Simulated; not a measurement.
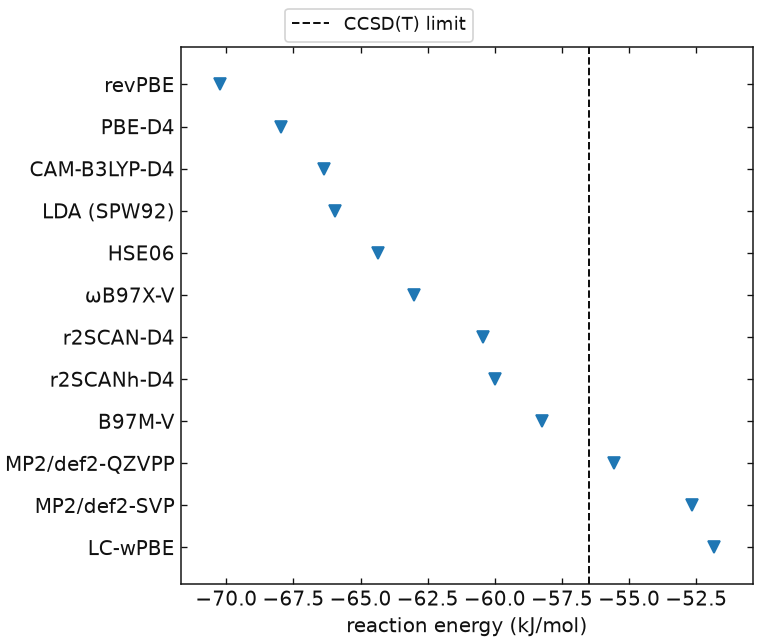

Electronic reaction energy of GaHBrCl ([Cl][GaH][Br]) + SiH₃ ([SiH3]) [doublet] → GaBrCl ([Cl][Ga][Br]) [doublet] + SiH₄ ([SiH4]) (SMILES in brackets) at several levels (functionals in def2-TZVPP unless a basis is named), isolated molecules at PBE0-D4 triple-zeta geometries, minima by their frequencies, no zero-point or thermal terms. The line is frozen-core CCSD(T) at the basis limit (MP2 extrapolated from triple and quadruple zeta, plus CCSD(T) less MP2 in a smaller set). No dispersion term is added to revPBE, HSE06 and LC-wPBE. The distance of MP2/def2-QZVPP and MP2/def2-SVP to the limit includes basis error.

Q: What do zero-point energy and temperature add?

A: Zero-point change 7.0 kJ/mol; at 298.15 K and 1 bar the CCSD(T) limit plus thermal terms gives an enthalpy of reaction of −50.2 and a free energy of −47.3 kJ/mol (harmonic PBE0-D4 modes, ideal gas).

Q: Give the values.

A:
| level | kJ/mol | less CCSD(T) limit |
| --- | --- | --- |
| revPBE | −70.2 | −13.7 |
| PBE-D4 | −68.0 | −11.5 |
| CAM-B3LYP-D4 | −66.4 | −9.9 |
| LDA (SPW92) | −66.0 | −9.5 |
| HSE06 | −64.3 | −7.8 |
| ωB97X-V | −63.0 | −6.5 |
| r2SCAN-D4 | −60.4 | −3.9 |
| r2SCANh-D4 | −60.0 | −3.5 |
| B97M-V | −58.2 | −1.7 |
| MP2/def2-QZVPP | −55.5 | 0.9 |
| MP2/def2-SVP | −52.6 | 3.8 |
| LC-wPBE | −51.9 | 4.6 |
| CCSD(T) limit | −56.5 | 0.0 |

Known limits of this run: no scalar relativity up to krypton; outer-core shells are correlated without core-valence functions, which makes the correlated values less sure.
